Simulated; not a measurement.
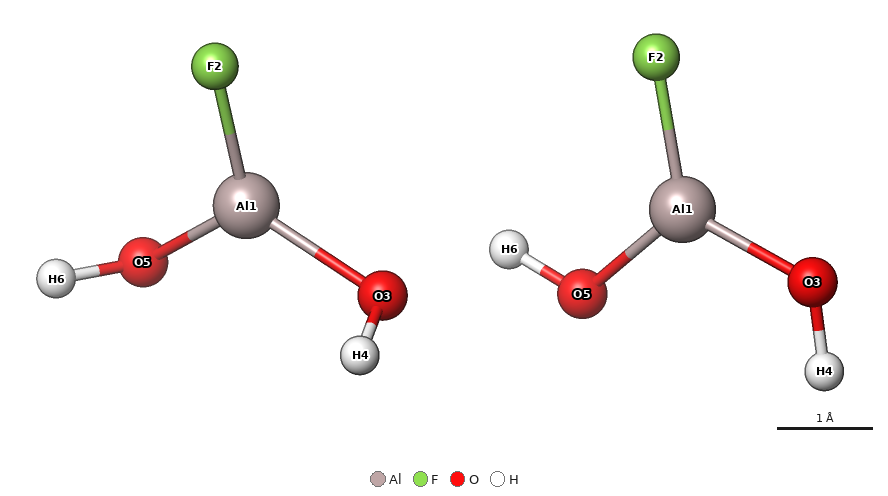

Two geometries of AlH₂O₂F, drawn at one scale. One is the start of a relaxation, the other its converged end. A ball-and-stick model, seen at a tilt.

The calculation used RKS PBE/6-31G* in the program. Settings: no spin polarisation; force threshold 0.02 eV/Å; at most 40 steps.

Q: Which geometry has the lower energy?

A: The right one is the relaxed one. The run prepares the start of a later molecular dynamics calculation, from a guessed geometry. After 7 geometry steps the energy has fallen by 0.428 eV. The largest force component goes from 1.3 to 0.018 eV/Å. The atom that moves furthest after the best rigid fit is H4 (0.62 Å). Largest moves by element: H 0.62 Å, O 0.56 Å, F 0.25 Å, Al 0.22 Å. Near-neighbour distances that change, for instance: Al1–O3 1.780 → 1.715 Å, O3–H4 1.010 → 0.974 Å, Al1–F2 1.690 → 1.663 Å. Bond angles that change, for instance: Al1–O5–H6 109.5° → 117.5°, Al1–O3–H4 109.5° → 115.8°. Among other motions, groups turn about Al1–O3 by about 90°, Al1–O5 by about 60°.

Run time: the PBE/6-31G* relaxation behind this (6 atoms in its input) needed 7.3 s on one thread of Intel Xeon 6975P-C (Granite Rapids), with a peak memory of 0.15 GiB. The host was shared, and the program was a development build.
